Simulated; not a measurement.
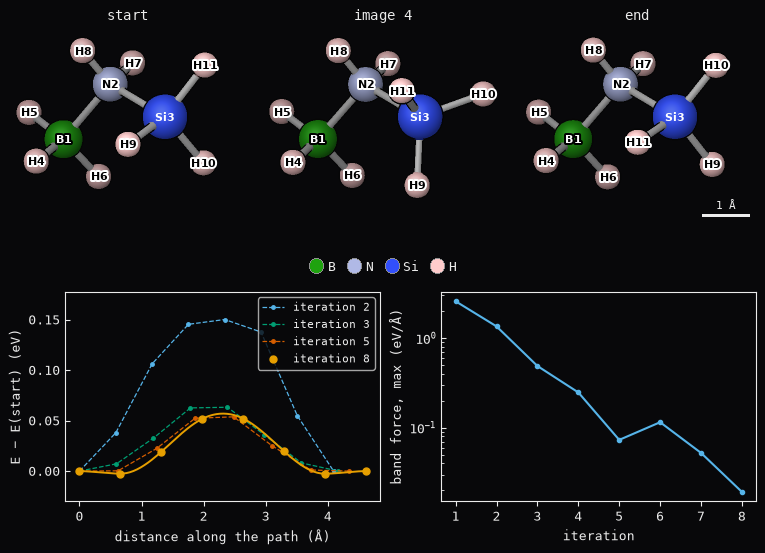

A search for the minimum-energy path of BSiNH8 by the nudged elastic band. Images are numbered from 0 (start) to 7 (end). The plot follows the band through its iterations. The picture is a ball-and-stick view, seen from a free direction.

Method: RKS B3LYP/def2-SVP. Set-up: 6 movable images; no climbing image; force threshold 0.05 eV/Å; iteration limit 60; starting path through a guess of the saddle point.

Did the band converge, and can the barrier be trusted?

The run is converged, with reservations. The band converged in 8 iterations. The largest component of the band force went from 2.6 to 0.019 eV/Å. No image climbed, so unless symmetry puts the highest image on the saddle point, the true maximum along this path can be higher. The first iteration put the highest image at 0.737 eV. Relative to the start the highest point is image 4 at +0.052 eV and the end lies at 0.000 eV, but the profile dips to −0.003 eV at image 6 on the way, so there is an intermediate minimum on the way.

The B3LYP/def2-SVP path search behind this (11 atoms in its input) needed 2.7 min of wall time on one thread of Arm Neoverse V1. Launch command: `dft run input.yaml --threads 1 --pin off --max-ram 2048MiB --backend cpu --events-out ev --progress --plain --runs-dir out`. The host was shared with other jobs. The program was a development build.
